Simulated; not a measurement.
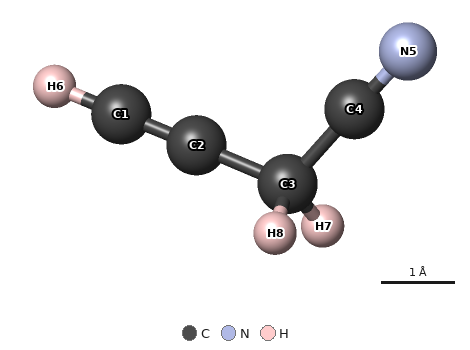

Fig. 1: The structure as given in the input (ball-and-stick view, seen at a tilt; atoms are numbered from 1 in the order of the input).

# Single-point calculation of C4H3N

- system: C4H3N, multiplicity 3
- method: PBE/cc-pVDZ, UKS

The geometry is that of the parent species in another charge or spin state. The geometry comes from this level: PBE0-D4/def2-TZVP.

**The input**
```yaml
crystal:
  periodic: [false, false, false]
  atoms:
    - {symbol: C, position_ang: [-0.663200, 1.869200, 0.133500]}
    - {symbol: C, position_ang: [-0.230100, 0.758300, 0.240700]}
    - {symbol: C, position_ang: [0.298200, -0.589900, 0.384900]}
    - {symbol: C, position_ang: [0.347100, -1.320800, -0.878200]}
    - {symbol: "N", position_ang: [0.393200, -1.911500, -1.861500]}
    - {symbol: H, position_ang: [-1.049000, 2.856400, 0.033300]}
    - {symbol: H, position_ang: [-0.314400, -1.162400, 1.089600]}
    - {symbol: H, position_ang: [1.310400, -0.556500, 0.801900]}
basis:
  gaussian:
    orbitals: cc-pVDZ
magnetization:
  spin_polarized: true
  initial_magnetization: 2
hamiltonian:
  xc: {name: PBE}
accuracy: high
output: {orbitals: {seedname: orbitals}}
```

Run on 1 thread of Arm Neoverse V2, 112 GiB of memory available, shared host.

Launched with:
```bash
dft run molecule.yaml --threads 1 --pin off --max-ram 2610MiB --events-out events.jsonl --progress --plain --runs-dir runs
```

**The program's output**
```
Functional definition: PBE
  name "PBE"
  parameter kappa = 0.804
  parameter beta = 0.06672455060314922
  exchange = pbe_x(kappa = kappa, mu = beta*pi^2/3)
  correlation = pbe_c(beta = beta)
1878 factors; integrals over basis functions are off by at most 3.4e-9 eV
mean field evaluation 1: about -5662.9011 eV, gradient 3.8e1 eV
mean field evaluation 2: about -5632.5043 eV, gradient 7.4e1 eV
mean field evaluation 4: about -5670.4247 eV, gradient 1.3e1 eV
mean field evaluation 8: about -5671.2413 eV, gradient 4.6e-1 eV
mean field evaluation 16: about -5671.2360 eV, gradient 6.7e-4 eV
mean field evaluation 32: about -5671.3101 eV, gradient 6.9e-2 eV
mean field evaluation 64: about -5671.3028 eV, gradient 4.3e-2 eV
mean field evaluation 96: about -5671.2485 eV, gradient 6.6e-1 eV
mean field evaluation 128: about -5671.3109 eV, gradient 7.4e-2 eV
mean field -5671.31156626 eV, -208.4168559071 hartree, gradient 2.8e-8 eV, S^2 2.005058; 6 other end points of the search recorded, 0 dependent functions left out
reference -5671.31156914 eV, -208.4168560130 hartree; 18, 16 occupied and 67, 69 virtual orbitals, 1878 factors
Total energy: -5671.31156914 eV, -208.4168560130 hartree
```

**Summary**

```json
{"quantity": "outcome", "value": "converged"}
{"quantity": "total energy", "value": "−208.416856 hartree"}
{"quantity": "basis functions", "value": "85"}
{"quantity": "⟨S²⟩", "value": "2.005"}
{"quantity": "SCF solution under orbital rotations", "value": "stable"}
{"quantity": "HOMO (either spin)", "value": "−1.77 eV"}
{"quantity": "LUMO (either spin)", "value": "−6.37 eV"}
{"quantity": "wall time", "value": "41 s"}
{"quantity": "peak memory", "value": "0.27 GiB"}
```
